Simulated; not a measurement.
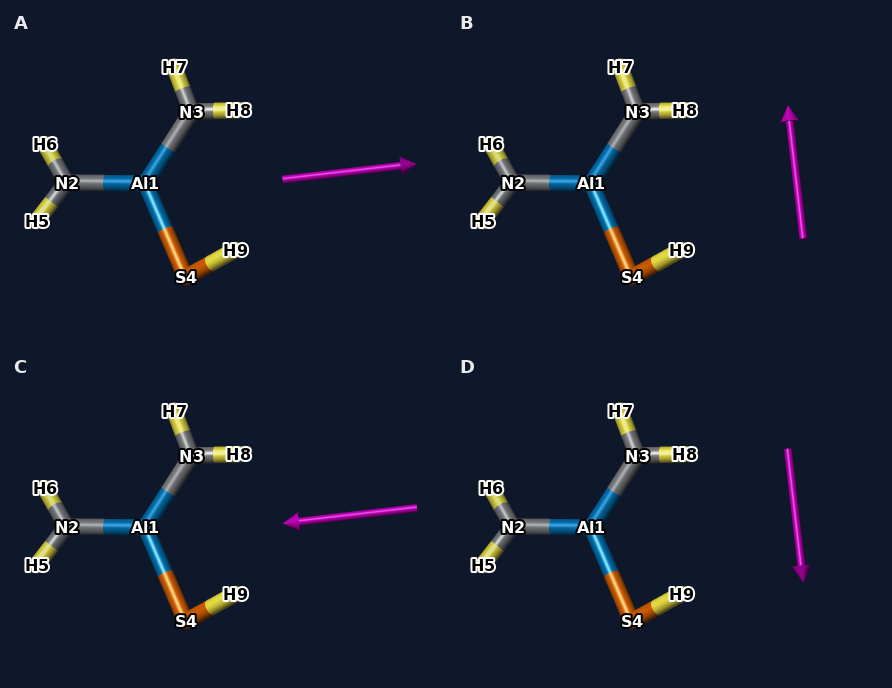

The same molecule four times, each with an arrow. Computed geometry: PBE0-D4/def2-TZVP optimisation. Level of theory: RKS PBE0-D4/def2-TZVP.

Which arrow points along the dipole moment, from the negative to the positive end?

B. The dipole moment is 2.16 D; it points from the side of S4 to the side of H7 (the outermost atoms at the two ends).

Time and hardware: the PBE0-D4/def2-TZVP vibrational analysis behind this (9 atoms in its input) needed 69 s on 4 threads of Arm Neoverse V1. The host was shared with other jobs. The program was a development build.
